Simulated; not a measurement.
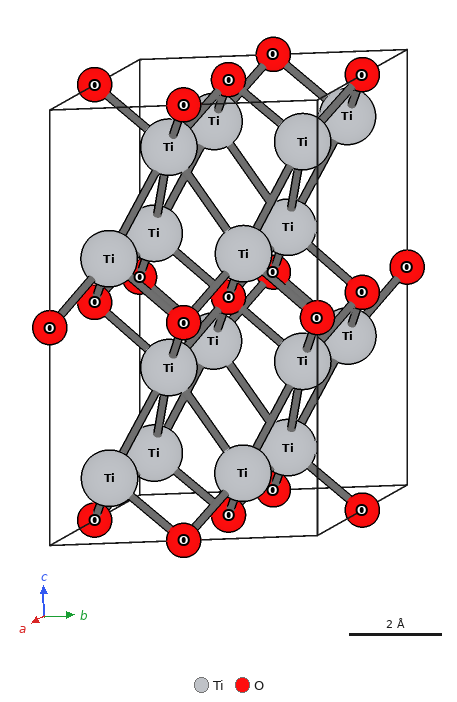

*The input geometry (ball-and-stick view of the cell of the calculation, seen slightly off an axis). An atom can appear more than once, as a periodic image.*

**Run report: Ti16O7, density-of-states calculation (part 1 of 2)**

System: Ti16O7 (23 atoms in the cell).
Method: DFT PBE+U, scalar-relativistic, plane waves, PAW, Ueff = 4 eV on Ti d, no spin polarisation.

The structure was built on a prototype by a generator; it need not be a known phase. It belongs to a series of runs on one base structure; here: 1 of 8 O atoms taken out at random, relaxed. Figures and captions count atoms from 1; the log counts them from 0 in places.

Input:
```yaml
crystal:
  lattice:
    - [5.986251, -0.000245, 2.9e-05]
    - [-2.993337, 5.184481, 2.5e-05]
    - [4.7e-05, 7.4e-05, 9.758104]
  atoms:
    - { symbol: Ti, position: [0.3341762581, 0.1669279027, 0.1312332062] }
    - { symbol: Ti, position: [0.3315103118, 0.1655920952, 0.6355083253] }
    - { symbol: Ti, position: [0.3331587267, 0.6664188924, 0.1321999386] }
    - { symbol: Ti, position: [0.3330657695, 0.6663501769, 0.6382938253] }
    - { symbol: Ti, position: [0.8326565564, 0.1669011604, 0.1312767445] }
    - { symbol: Ti, position: [0.8337070255, 0.1655971696, 0.6355366037] }
    - { symbol: Ti, position: [0.8326772276, 0.6654071836, 0.1312510835] }
    - { symbol: Ti, position: [0.8337410764, 0.6677218395, 0.6355340719] }
    - { symbol: Ti, position: [0.1658274065, 0.3315797253, 0.3651722922] }
    - { symbol: Ti, position: [0.167078125, 0.3341251702, 0.8694302482] }
    - { symbol: Ti, position: [0.1657870281, 0.8337461361, 0.3651876016] }
    - { symbol: Ti, position: [0.1670344152, 0.8325718763, 0.8694550581] }
    - { symbol: Ti, position: [0.6665555274, 0.3330706124, 0.3623582512] }
    - { symbol: Ti, position: [0.6665510541, 0.3330889195, 0.8684585265] }
    - { symbol: Ti, position: [0.6678943898, 0.8337220919, 0.3651938676] }
    - { symbol: Ti, position: [0.6654974341, 0.8325766926, 0.8694475777] }
    - { symbol: O, position: [0.4997794958, 0.4997067625, 0.0003534685] }
    - { symbol: O, position: [0.499801277, 0.4997201246, 0.5003549611] }
    - { symbol: O, position: [0.4999311758, 0.9997824493, 0.0003619837] }
    - { symbol: O, position: [0.4998539368, 0.9997400924, 0.5003531226] }
    - { symbol: O, position: [0.9997219614, 0.4996671217, 0.0003428061] }
    - { symbol: O, position: [0.9996872934, 0.4996650019, 0.50036589] }
    - { symbol: O, position: [0.9998304958, 0.9997451109, 0.5003475506] }
basis:
  ecutwfc: 420
kpoints:
  mp_grid: { grid: [6, 7, 4] }
hamiltonian:
  xc: pbe
  hubbard: { sites: [{ species: Ti, l: d, u_eff: 4.0 }] }
scf:
  occupations: { method: gaussian, width: 0.1 }
  n_extra_bands: 11
output:
  forces: true
  stress: true
  eigenvalues: true
  populations: true
  dos:
    method: { smearing: { sigma: 0.1, scheme: gaussian } }
    projected: true
    de: 0.02
  write_density: true
  write_potential: true
  elf: true
  volumetric_format: npy
```

Launch command:
```bash
dft run input.yaml --threads 4 --pin off --max-ram 9216MiB --backend cpu --events-out ev --progress --plain --runs-dir out
```

Output:
```
Ti: projections on atomic orbitals take those of the free atom [Ne] 3s2 3p6 3d2 4s2, of charge +0.00 (hamiltonian.pseudopotentials.projection_atoms); the dataset's partial waves leave at most 4.1e-7 of an orbital's norm unspanned inside its sphere
O: projections on atomic orbitals take those of the free atom [He] 2s2 2p4, of charge +0.00 (hamiltonian.pseudopotentials.projection_atoms); the dataset's partial waves leave at most 1.9e-8 of an orbital's norm unspanned inside its sphere
scf.n_extra_bands = 11 over 117 filled bands (N_el = 234.0): the run solves 128 bands
Engine: dft, aarch64-unknown-linux-gnu
Pseudopotentials: kind: paw
Pseudopotential: Ti, paw, valence charge 12, recommended cutoff 420 eV (normal), Ti.paw
Pseudopotential: O, paw, valence charge 6, recommended cutoff 420 eV (normal), O.paw
Functional definition: PBE
  parameter kappa = 0.804
  parameter beta = 0.06672455060314922
  exchange = pbe_x(kappa = kappa, mu = beta*pi^2/3)
  correlation = pbe_c(beta = beta)
Crystal: 23 atoms, lattice volume = 302.842 Å³
Basis set: ecut = 420 eV, 5871 PW (Γ), exchange–correlation on 90×90×144 points (8 copies of the dense FFT grid, shifted against one another)
Bands: 128, of which v1, the nominal top of the filled ones, is band 117 counted from 1 (116 counted from 0)
Symmetry: 1 space group operations
Space group: P1 (ITA 1), of the structure as read, at distance tolerance 6.7e-5 Å
k-points: 86 of 168 (time reversal used)
Non-local potential: Ti, projectors of the file, l = 0: 3, l = 1: 2, l = 2: 3, l = 3: 1
Non-local potential: O, projectors of the file, l = 0: 2, l = 1: 2, l = 2: 1
PAW form: soft (Blöchl's): semilocal exchange-correlation on the pseudo side does not see the compensation charge
PAW one-centre angular grid: Ti, 590 points (default); XC on 64 Gauss nodes
PAW one-centre angular grid: O, 110 points (default); XC on 64 Gauss nodes
Initial density: superposition of atomic densities (chi_scale 0.1, normalization cell, long waves of neutral atoms under a Hubbard term (reshape's long-wave potential 0.86 eV rms, cloud 2.26 Å wide))
Initial wavefunctions: pseudopotential atomic-orbital guess
Functional: x = pbe(κ = 0.804, μ = 0.2195149727645171), c = pbe(β = 0.06672455060314922)
SCF iter   1: F=—  HF=-43944.759620 eV  |F-HF|=—  |Δ(HF+E_count)|=         —  Δρ=1.38e-1  dr2=1.35e2  ethr=3.10e-3  ⟨swp⟩=5.1  Hψ=44850  notcnv=0
preconditioner: auto → Kerker (q_TF=auto, 2.614 Å⁻¹)  [metal: Δε(μ)=0.002 eV  Ē_g=5.712 eV  σ=0.100 eV  W_gap=0.01  n_scr=98 (ndim 8)  ℏωp=22.0 eV  f_vac=0.000  D(μ)=15.05/eV (n_scr^D=134)]
SCF iter   2: F=—  HF=-43929.862332 eV  |F-HF|=—  |Δ(HF+E_count)|=    1.49e1  Δρ=5.57e-2  dr2=2.59e1  ethr=3.10e-3  ⟨swp⟩=3.9  Hψ=23793  notcnv=0  defer=187
SCF iter   3: F=—  HF=-43926.257894 eV  |F-HF|=—  |Δ(HF+E_count)|=    3.60e0  Δρ=3.21e-2  dr2=1.55e1  ethr=3.10e-3  ⟨swp⟩=3.1  Hψ=19345  notcnv=0  defer=166
SCF iter   4: F=—  HF=-43923.291112 eV  |F-HF|=—  |Δ(HF+E_count)|=    2.97e0  Δρ=2.46e-2  dr2=3.73e0  ethr=3.10e-3  ⟨swp⟩=4.1  Hψ=18675  notcnv=0  defer=161
SCF iter   5: F=—  HF=-43922.854097 eV  |F-HF|=—  |Δ(HF+E_count)|=   4.37e-1  Δρ=9.64e-3  dr2=5.09e-1  ethr=1.59e-3  ⟨swp⟩=3.8  Hψ=18204  notcnv=0  defer=169
SCF iter   6: F=—  HF=-43922.867600 eV  |F-HF|=—  |Δ(HF+E_count)|=   1.35e-2  Δρ=6.45e-3  dr2=1.77e-1  ethr=2.17e-4  ⟨swp⟩=3.1  Hψ=15165  notcnv=0  defer=169
SCF iter   7: F=—  HF=-43922.876465 eV  |F-HF|=—  |Δ(HF+E_count)|=   8.87e-3  Δρ=3.80e-3  dr2=5.86e-2  ethr=7.54e-5  ⟨swp⟩=2.7  Hψ=16241  notcnv=0  defer=171
SCF iter   8: F=—  HF=-43922.879689 eV  |F-HF|=—  |Δ(HF+E_count)|=   3.22e-3  Δρ=1.66e-3  dr2=8.24e-3  ethr=2.50e-5  ⟨swp⟩=2.2  Hψ=13556  notcnv=0  defer=168
SCF iter   9: F=—  HF=-43922.883222 eV  |F-HF|=—  |Δ(HF+E_count)|=   3.53e-3  Δρ=9.02e-4  dr2=4.93e-3  ethr=3.52e-6  ⟨swp⟩=2.7  Hψ=15291  notcnv=0  defer=166
SCF iter  10: F=—  HF=-43922.883895 eV  |F-HF|=—  |Δ(HF+E_count)|=   6.73e-4  Δρ=7.93e-4  dr2=3.12e-3  ethr=2.11e-6  ⟨swp⟩=2.1  Hψ=13289  notcnv=0  defer=165
SCF iter  11: F=—  HF=-43922.883778 eV  |F-HF|=—  |Δ(HF+E_count)|=   1.16e-4  Δρ=2.37e-4  dr2=1.82e-4  ethr=1.33e-6  ⟨swp⟩=2.1  Hψ=14040  notcnv=0  defer=162
SCF iter  12: F=—  HF=-43922.883813 eV  |F-HF|=—  |Δ(HF+E_count)|=   3.42e-5  Δρ=1.43e-4  dr2=9.30e-5  ethr=7.78e-8  ⟨swp⟩=2.2  Hψ=15716  notcnv=0  defer=162
SCF iter  13: F=—  HF=-43922.884090 eV  |F-HF|=—  |Δ(HF+E_count)|=   2.77e-4  Δρ=1.02e-4  dr2=2.75e-5  ethr=3.97e-8  ⟨swp⟩=2.0  Hψ=16039  notcnv=0  defer=161
SCF iter  14: F=—  HF=-43922.884108 eV  |F-HF|=—  |Δ(HF+E_count)|=   1.81e-5  Δρ=8.15e-5  dr2=4.04e-5  ethr=1.18e-8  ⟨swp⟩=3.9  Hψ=25967  notcnv=0  defer=161
SCF iter  15: F=—  HF=-43922.884112 eV  |F-HF|=—  |Δ(HF+E_count)|=   4.05e-6  Δρ=8.61e-5  dr2=4.34e-5  ethr=1.18e-8  ⟨swp⟩=2.3  Hψ=15016  notcnv=0  defer=160
SCF iter  16: F=—  HF=-43922.884111 eV  |F-HF|=—  |Δ(HF+E_count)|=   1.55e-6  Δρ=4.47e-5  dr2=9.65e-6  ethr=1.18e-8  ⟨swp⟩=2.0  Hψ=13140  notcnv=0  defer=160
SCF iter  17: F=—  HF=-43922.884110 eV  |F-HF|=—  |Δ(HF+E_count)|=   2.56e-7  Δρ=1.59e-5  dr2=8.36e-7  ethr=4.13e-9  ⟨swp⟩=2.0  Hψ=13736  notcnv=0  defer=160
SCF iter  18: F=—  HF=-43922.884111 eV  |F-HF|=—  |Δ(HF+E_count)|=   1.93e-7  Δρ=8.11e-6  dr2=1.73e-7  ethr=3.57e-10  ⟨swp⟩=2.0  Hψ=13910  notcnv=0  defer=160
SCF iter  19: F=—  HF=-43922.884111 eV  |F-HF|=—  |Δ(HF+E_count)|=   1.58e-7  Δρ=5.28e-6  dr2=1.15e-7  ethr=4.27e-11  ⟨swp⟩=21.5  Hψ=93352  notcnv=0
SCF iter  20: F=-43922.884111 eV  HF=-43922.884111 eV  |F-HF|=1.26e-8  |Δ(HF+E_count)|=   9.73e-9  Δρ=2.32e-6  dr2=2.12e-8  ethr=4.27e-11  ⟨swp⟩=9.1  Hψ=61345  notcnv=0
SCF 1 converged in 20 iterations: F = -43922.884111 eV  dr2 = 2.12e-8
  greatest PAW one-centre occupation: 0.999 electrons in one spin orbital (limit 2), on the Ti atom at site 4 (counted from 0), in its partial waves of l = 0
```

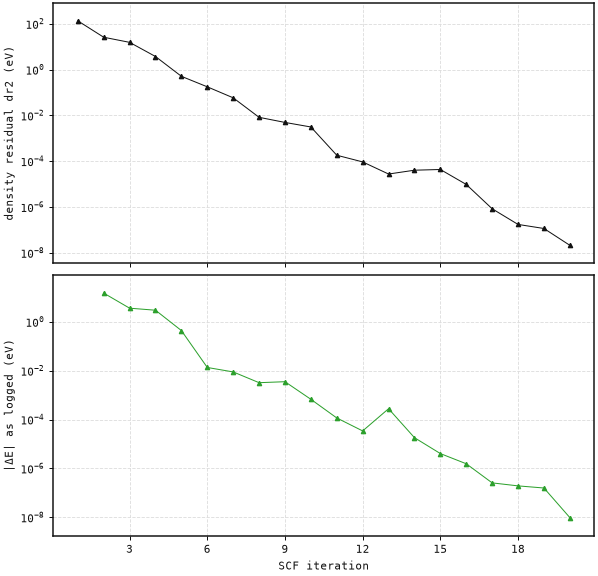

*Convergence of the self-consistent field: density residual dr2 and size of the energy change against the SCF iteration.*

The residual falls almost steadily, with no more than small rises.

```
SCF converged after 20 iterations
Free energy (F): -43922.884111 eV
Harris-Foulkes:  -43922.884111 eV  (|F-HF|=1.26e-8)
Internal energy: -43922.829327 eV  (E = F + TS)
E sigma→0 (E₀):  -43922.856719 eV
Entropy (-TS):   -0.054784 eV (-2.382 meV/atom)
Fermi energy:    14.915292 eV
--- Per-component energies (eV) ---
  E_band       = -2321.696774
  E_kinetic    = 5577.441602
  E_local      = -14485.943297  (includes V_loc(G=0)·N_el)
  E_nonlocal   = 442.562885
  E_hartree    = 5844.549360
  E_xc         = -2083.774990
  E_vxc        = -2621.272833  (∫ρ·V_xc dr)
  E_hubbard    = 63.276823  (on-site DFT+U / exact-exchange correction)
  E_vhub       = 37.306384  (the Hubbard potential's part of the band-sum identity)
  E_paw        = -17854.400786  (= ΣΔE_a)
  E_vpaw       = -2960.908297  (= ΣTr[D̂ρ^β])
  E_aug_tail   = 0.019131  (compensation charges beyond the density's cutoff)
  E_ewald      = -21426.560056
  E_smearing   = -0.054784  (= −TS)
  E_closure    = -0.000000  (closes the sum)
  Σ components = -43922.884111   (vs F -43922.884111, Δ=0.00e0)
--- Forces (eV/Å), atoms counted from 1 ---
  atom   1  Ti    -0.00118831    -0.00239241    -0.00828324
  atom   2  Ti    -0.01473501    -0.01017325    -0.05405954
  atom   3  Ti     0.00172502     0.00271272     0.00089680
  atom   4  Ti    -0.00049569     0.00123101     0.08622566
  atom   5  Ti     0.00196430    -0.00104953    -0.00819679
  atom   6  Ti     0.02427242    -0.00883253    -0.05729875
  atom   7  Ti    -0.00127571     0.00218749    -0.00800538
  atom   8  Ti     0.00306130     0.02948593    -0.05467663
  atom   9  Ti    -0.00540561    -0.02592431     0.05376844
  atom  10  Ti    -0.00297707    -0.00428892     0.00842497
  atom  11  Ti    -0.02204814     0.01141345     0.05497310
  atom  12  Ti    -0.00258863     0.00109940     0.00650122
  atom  13  Ti    -0.00113259    -0.00232820    -0.08247249
  atom  14  Ti    -0.00437790    -0.00427352     0.00239261
  atom  15  Ti     0.02093606     0.01390643     0.05361510
  atom  16  Ti     0.00177678     0.00026922     0.00954798
  atom  17  O      0.00264087     0.00132564    -0.00048316
  atom  18  O     -0.00033235    -0.00180636    -0.00064216
  atom  19  O     -0.00280451    -0.00129103    -0.00114579
  atom  20  O     -0.00276844    -0.00132211    -0.00059304
  atom  21  O      0.00423695     0.00226726     0.00036847
  atom  22  O      0.00346888     0.00033874    -0.00101479
  atom  23  O     -0.00194789    -0.00255291     0.00030349
  max |Σ_I F_I| component: 1.46e-4 eV/Å
--- Stress (GPa, compression-positive) ---
        0.320677      -0.001013       0.004618
       -0.001013       0.341979      -0.007589
        0.004618      -0.007589      -0.397198
  P = ⅓ Tr σ = 0.0885 GPa (0.885 kbar)
--- Band table (eV; the first three rows and the last of 86) ---
  k-point 0: bands = ["-43.2967", "-43.2766", "-43.2212", "-43.2185", "-43.1861", "-43.1776", "-43.1772", "-43.1719", "-43.1709", "-43.1705", "-43.0553", "-43.0367", "-43.0133", "-43.0125", "-43.0061", "-43.0053", "-19.7921", "-19.7920", "-19.7901", "-19.7524", "-19.7441", "-19.7440", "-19.7216", "-19.7205", "-19.7201", "-19.6204", "-19.6201", "-19.6159", "-19.5977", "-19.5273", "-19.4639", "-19.4552", "-19.4549", "-19.4325", "-19.4074", "-19.4018", "-19.4015", "-19.3943", "-19.3940", "-19.3890", "-19.3370", "-19.3368", "-19.3270", "-19.2973", "-19.2971", "-19.2890", "-19.2886", "-19.2815", "-19.2813", "-19.2680", "-19.2677", "-19.2584", "-19.2538", "-19.2482", "-19.2480", "-19.2443", "-19.2112", "-19.2112", "-19.1902", "-19.1135", "-19.0556", "-19.0556", "-19.0467", "-19.0464", "-6.2044", "-6.1626", "-5.8024", "-5.8018", "-5.7063", "-5.6398", "-5.6395", "6.5926", "6.6977", "6.6979", "6.7137", "6.7830", "7.2430", "7.2437", "7.2741", "7.8955", "7.8960", "7.9623", "8.0306", "8.0311", "8.5257", "8.6473", "8.6476", "8.6865", "8.6868", "8.6981", "9.0655", "9.0662", "10.0989", "12.0978", "12.3772", "12.6306", "12.6420", "12.6425", "13.2394", "13.3181", "13.3185", "13.5762", "13.5763", "13.5955", "13.5958", "13.6243", "13.6312", "13.7400", "13.7824", "14.0083", "14.0084", "14.2743", "14.3542", "14.3550", "14.4256", "14.4262", "14.5063", "14.6169", "14.9886", "15.1986", "15.2002", "15.5536", "15.5548", "15.5650", "15.6159", "15.6166", "15.9103", "16.0228"]
```

Run time: the PBE+U single point behind this (23 atoms in its input) needed 6.3 min of wall time on 4 threads of Arm Neoverse V2, with a peak memory of 4.7 GiB. The host was shared, so the time is rough. The program was a development build.
